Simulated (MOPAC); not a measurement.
# As4 (SMILES [As]12[As]3[As]1[As]23): PM7

Aim: the vertical ionisation energy of As4 at PM7, from 2 runs. 

The calculation is run with MOPAC 23.2.5.

3 further runs of the same task are left out: 3 set aside as unsound or not needed.

### 1 The system as given

As4 has 4 atoms, charge 0, and is taken as a singlet. As SMILES, `[As]12[As]3[As]1[As]23`. Geometry: optimised at PM7.

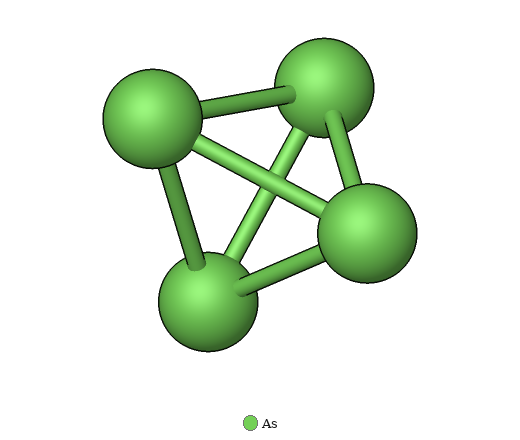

Viewed from a chosen angle; arsenic green.

### 2 The harmonic vibrations at PM7

File job.mop:

```
THERMO(200,600,200) FORCE PM7 AUX(PRECISION=6) THREADS=1
As4 charge 0

As     0.421723 1    -1.092730 1     1.040428 1
As    -0.257807 1     1.368708 1     0.748711 1
As    -1.326215 1    -0.443066 1    -0.728302 1
As     1.140077 1     0.198162 1    -1.062803 1
```

Command:

```bash
$ mopac job.mop
```

job.out:

```text
MOPAC v23.2.5
PM7 CALCULATION RESULTS
[...]
           Empirical Formula: As4  =     4 atoms
      MOLECULAR POINT GROUP   :   Td
[...]
 DIPOLE           X         Y         Z       TOTAL
 POINT-CHG.     0.000     0.000     0.000     0.000
 HYBRID        -0.000    -0.000    -0.000     0.000
 SUM            0.000     0.000     0.000     0.000
          GRADIENT NORM =   0.02796
[...]
          ZERO POINT ENERGY       2.187 KCAL/MOL
[...]
 FREQUENCY           168.42         As1 -- As2         +21.2% ( 66.9%)     92.8%
[...]
 FREQUENCY           262.81         As1 -- As4         +22.4% ( 76.4%)     54.9%
[...]
 FREQUENCY           404.37         As3 -- As4         +16.7% ( 56.6%)    100.0%
[...]
   TEMP. (K)   PARTITION FUNCTION   H.O.F.    ENTHALPY  HEAT CAPACITY ENTROPY
                                   KCAL/MOL   CAL/MOLE    CAL/K/MOL  CAL/K/MOL
 298.00  VIB.     0.1013D+02                  1840.2992    10.4450    10.7768
         ROT.     0.7004D+05                   888.2803     2.9808    25.1516
         INT.     0.7094D+06                  2728.5795    13.4258    35.9284
         TRA.     0.5016D+28                  1480.4672     4.9680    42.9874
         TOT.                       37.364    4209.0466    18.3938    78.9158
 200.00  VIB.     0.3504D+01                   875.8356     9.0110     6.8711
         ROT.     0.3851D+05                   596.1613     2.9808    23.9629
[...]
           FORCE CONSTANT IN CARTESIAN COORDINATES (Millidynes/A)
    ATOM   CHEMICAL       X               Y               Z
   NUMBER   SYMBOL  FORCE CONSTANT  FORCE CONSTANT  FORCE CONSTANT
      1      As        2.450826        1.279951        0.987203
      2      As        2.450734        1.280011        0.987235
      3      As        0.694540        3.036138        0.987302
      4      As        0.694540        0.694540        3.328900
[...]
 * JOB ENDED NORMALLY *
[...]
```

It took 0.08 s on 1 thread of Arm Neoverse V1, shared host.

### 3 The doublet cation: a single-point energy at PM7

File as4.mop:

```
PM7 DOUBLET 1SCF DISP CHARGE=1 AUX(PRECISION=9) THREADS=1
energy of As4

As     0.421723 1    -1.092730 1     1.040428 1
As    -0.257807 1     1.368708 1     0.748711 1
As    -1.326215 1    -0.443066 1    -0.728302 1
As     1.140077 1     0.198162 1    -1.062803 1
```

Command:

```bash
$ mopac as4.mop
```

as4.out, cut to the lines that bear on the results:

```text
MOPAC v23.2.5
PM7 CALCULATION RESULTS
[...]
           Empirical Formula: As4  =     4 atoms
      MOLECULAR POINT GROUP   :   Td
[...]
     SCF FIELD WAS ACHIEVED
[...]
                              SUM =        247.35076 KCAL/MOL = FINAL HEAT OF FORMATION
          TOTAL ENERGY            =       -503.47637 EV
          ELECTRONIC ENERGY       =      -1216.01530 EV
          CORE-CORE REPULSION     =        712.53893 EV
          COSMO AREA              =        136.85 SQUARE ANGSTROMS
          COSMO VOLUME            =        137.55 CUBIC ANGSTROMS
          IONIZATION POTENTIAL    =         14.421423 EV
          ALPHA SOMO LUMO (EV)    =        -14.421 -6.739
          BETA  SOMO LUMO (EV)    =        -14.511 -8.991
          NO. OF ALPHA ELECTRONS  =         10
          NO. OF BETA  ELECTRONS  =          9
          MOLECULAR WEIGHT        =        299.6864         POINT GROUP:  Td
[...]
                             CARTESIAN COORDINATES
   1   As        0.421723000    -1.092730000     1.040428000
   2   As       -0.257807000     1.368708000     0.748711000
   3   As       -1.326215000    -0.443066000    -0.728302000
   4   As        1.140077000     0.198162000    -1.062803000
           Empirical Formula: As4  =     4 atoms
      MOLECULAR POINT GROUP   :   Td
[...]
              NET ATOMIC CHARGES AND DIPOLE CONTRIBUTIONS
  ATOM NO.   TYPE          CHARGE      No. of ELECS.   s-Pop       p-Pop       d-Pop
    1         As           0.249991        4.7500     1.61411     2.92797     0.20793
    2         As           0.250018        4.7500     1.61406     2.92798     0.20793
    3         As           0.250015        4.7500     1.61407     2.92798     0.20793
    4         As           0.249975        4.7500     1.61414     2.92795     0.20793
 DIPOLE           X         Y         Z       TOTAL
 POINT-CHG.    -0.000     0.000     0.000     0.000
 HYBRID         0.000    -0.000    -0.000     0.000
 SUM           -0.000     0.000     0.000     0.000
[...]
                    (S**2)  =    0.814480
[...]
 * JOB ENDED NORMALLY *
[...]
```

It took 0.06 s on 1 thread of Arm Neoverse V1, shared host.

### 4 Results

Level: PM7.

| quantity | value |
| --- | --- |
| run 2, PM7: heat of formation | 37.4 kcal/mol |
| run 2, PM7: lowest harmonic wavenumber | 168 cm⁻¹ |
| run 2, PM7: highest harmonic wavenumber | 404 cm⁻¹ |
| run 2, PM7: zero-point energy | 9.1 kJ/mol |
| doublet cation: total energy | -18.50242 Eh |
| doublet cation: HOMO energy (over α and β) | -14.42 eV |
| doublet cation: LUMO energy (over α and β) | -8.99 eV |
| doublet cation: heat of formation | 247.4 kcal/mol |
| doublet cation: ⟨S²⟩ | 0.814 |
| vertical ionisation energy (to the doublet cation) | 9.106 eV |

What this shows: Removing an electron at fixed nuclei costs 9.11 eV (210 kcal/mol). All 6 modes (run 2, PM7) are real, so the shape is a minimum at this level.
